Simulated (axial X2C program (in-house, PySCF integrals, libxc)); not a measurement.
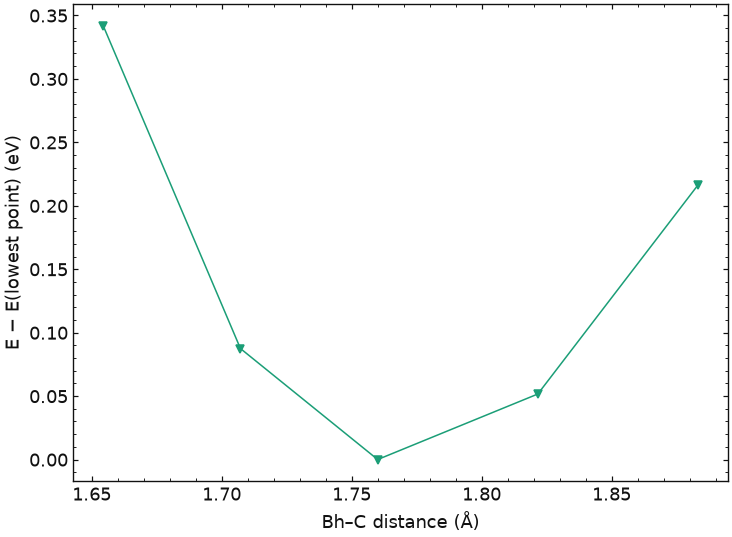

**Figure 1.** Energy at 5 bond lengths, for one set of occupations held fixed; the line joins the points. A polynomial of degree 3 through 5 points gives rₑ = 1.768 Å, ωₑ = 991.8 cm⁻¹ and Bₑ = 0.4691 cm⁻¹. The minimum lies 4.13 eV below Bh⁺ + C, each computed as one determinant at the same level.

## Relativistic diatomic calculation for BhC⁺

BhC⁺, single determinant with Ω = 1 (not the lowest found). Computed at this level: PBE0, two-component X2C with atomic mean-field Coulomb and Gaunt terms, Bh dyall-cv3z, C dyall-v3z (cores contracted) (axial X2C program (in-house, PySCF integrals, libxc)).

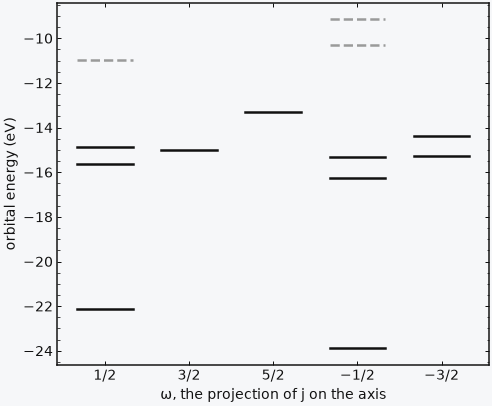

**Figure 2.** Orbital energies near the frontier at 1.76 Å, filled (solid) and empty (dashed). The highest filled spinor (5/2; 99 % Bh d) lies at −13.30 eV, the lowest empty one (1/2; 34 % C p, 23 % Bh p) at −10.99 eV.

These pictures come from the run below.

### The input
```
{"zs": [107, 6], "q": 1, "bas": ["dyall-cv3z", "dyall-v3z"], "levels": ["PBE0", "HF", "BP86"], "cc": true, "r0": 1.95, "thr": -1.0, "nmax": 90, "npts": 10, "nst": 2, "ntry": 6}
```

The line is the task of a batch: nuclear charges, charge, bases, the levels to run, a first guess of the distance and further settings. This report covers PBE0 with spin-orbit coupling. The log is that of the reference distance 1.76 Å.

The run was one of a batch that the task file lists, launched with:
```bash
python <driver script> task.json out
```

### The program's output
```
two-component X2C + atomic mean field  PBE0
basis functions 263  fitting functions 1197  grid points 5075
iter        total energy     max residual
   1     -41745.894372722     2.76e+01
   2     -41748.963204240     3.60e-02
   3     -41748.946225695     5.34e-02
   4     -41748.980857867     1.02e-02
   5     -41748.981201844     1.17e-02
   6     -41748.982361658     1.33e-03
   7     -41748.982375502     4.38e-04
   8     -41748.982376724     2.13e-04
   9     -41748.982377382     8.47e-05
  10     -41748.982377830     3.09e-05
  11     -41748.982377891     1.05e-05
  12     -41748.982377900     3.04e-06
  13     -41748.982377901     9.92e-07
converged
one-electron -56574.24443431  Coulomb 15345.76970899  exact exchange -161.87627154  xc functional -498.90807400  nuclear repulsion 193.02941444  atomic mean-field constant -52.75272149
```

### The points of the curve

| R (Å) | E (hartree) | dipole (D; origin at the first atom, positive when the second is positive) | highest filled (eV) | lowest empty (eV) |
| --- | --- | --- | --- | --- |
| 1.654 | −41748.969812 | −1.11 | −13.25 | −10.93 |
| 1.707 | −41748.979163 | −1.01 | −13.27 | −10.96 |
| 1.760 | −41748.982378 | −0.91 | −13.30 | −10.99 |
| 1.822 | −41748.980480 | −0.77 | −13.33 | −11.03 |
| 1.883 | −41748.974429 | −0.64 | −13.36 | −11.07 |

### Key numbers

- outcome: converged
- bond length rₑ: 1.768 Å
- ωₑ: 991.8 cm⁻¹
- energy at the minimum: −41748.98242 hartree
- depth below the fragments: 4.13 eV
- hardware: 1 thread of Arm Neoverse V1, 24 GiB of memory available, shared host
- wall time: 11 s

### Notes

Caveats: 5 of the 10 points asked for were kept.
